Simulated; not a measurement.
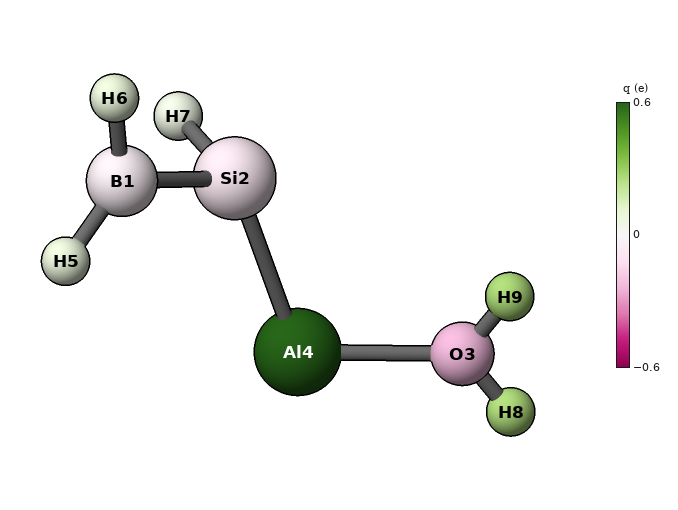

Atoms are coloured by their Mulliken charges. Charge +1, singlet. Computed geometry: PBE-D4/def2-SVP optimisation. No frequency run is at hand to confirm it as a minimum. Level of theory: RKS PBE-D4/def2-SVP.

Which atom carries the highest charge (most positive or least negative)?

Al4 (0.60 e).

And the lowest?

O3 (−0.23 e).

Give the Mulliken charges atom by atom.

| atom | value (e) |
| --- | --- |
| B1 | −0.04 |
| Si2 | −0.07 |
| O3 | −0.23 |
| Al4 | 0.60 |
| H5 | 0.08 |
| H6 | 0.09 |
| H7 | 0.05 |
| H8 | 0.26 |
| H9 | 0.26 |

Mulliken values depend strongly on the basis set and can even reverse the polarity of a bond.

The run behind this (9 atoms in its input) needed 28 s on 2 threads of Arm Neoverse V2. The host was shared with other jobs. The program was a development build.
